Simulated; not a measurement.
# Band structure of 1T-PtSSe bilayer, like faces together

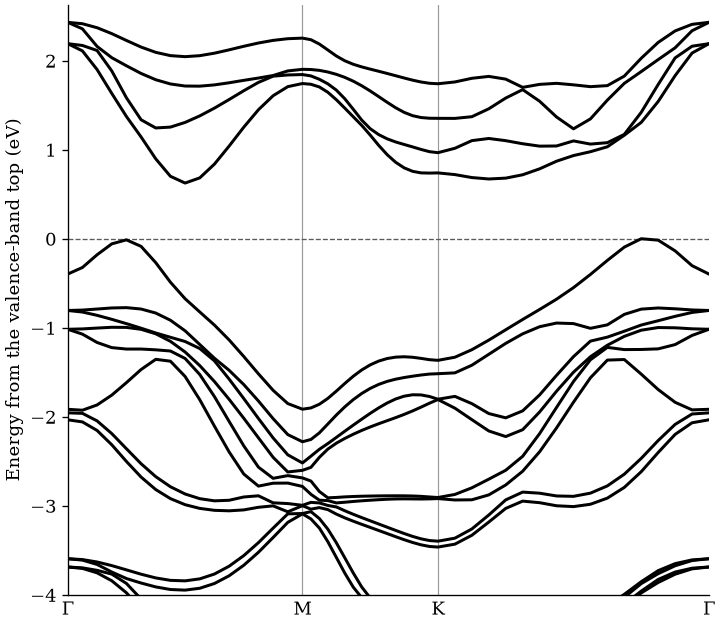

1T-PtSSe bilayer, like faces together, with a = 3.629 Å in the plane. These bands were computed with PBE (a plane-wave cutoff of 420 eV and 18 × 18 × 1 k-points). Zero is the top of the valence band.

On the lines shown, the highest filled state is between Γ and K (about 25 % of the way from Γ), the lowest empty one between M and Γ (about 50 % of the way from M). That makes an indirect gap of 0.63 eV. Vertical transitions start at 1.17 eV, between Γ and M (about 37 % of the way from Γ). Another maximum, between Γ and M (about 25 % of the way from Γ), lies only 12 meV lower. Spin–orbit coupling is left out.

Run time: 42 s on 4 threads of Intel Xeon Platinum 8175M at 2.50GHz (Skylake/Cascade Lake), shared host (SCF, bands and DOS, PBE-D3(BJ), PtSeS, 6 atoms, k-mesh 18×18×1, cutoff 420 eV).
